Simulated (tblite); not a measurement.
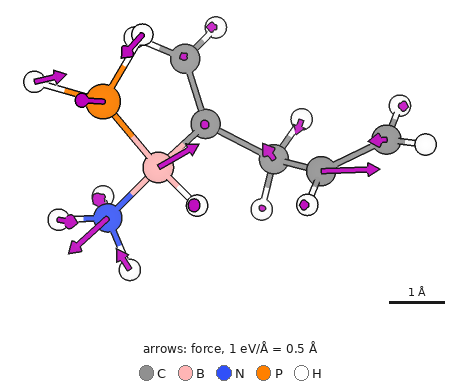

Starting geometry of C5H13BNP with the computed forces as purple arrows. Style: ball-and-stick. Shown face on.

These are results of GFN2-xTB geometry optimisation, gas phase in tblite, not measurements. 

What follows when this structure is relaxed?

It isn't relaxed: the largest force vector, on the P atom, is 2.50 eV/Å. The final displacements have little in common with the starting forces (cosine between the two patterns 0.15). The largest moves after the best rigid fit, 2.06 Å, are those of H atoms. By element the largest moves are H 2.06 Å, C 0.86 Å, P 0.82 Å, N 0.74 Å, B 0.38 Å. Near-neighbour distances that change, for instance: B–N 1.535 → 1.642 Å, H–P 1.453 → 1.379 Å, B–P 1.937 → 1.993 Å, H–N 1.047 → 1.017 Å. Bond angles that change, for instance: H–P–H 107.5° → 91.9°, B–P–H 112.1° → 97.3°, B–P–H 112.0° → 97.6°. Among other motions, groups turn about B–C by about 55°, B–N by about 30°. Over 270 geometry steps the energy falls by 30.4 kcal/mol.

The GFN2-xTB geometry optimisation behind this (21 atoms in its input) took 3.7 s of wall time on one thread of Arm Neoverse N1, with a peak memory of 0.18 GiB. The host was shared with other jobs.
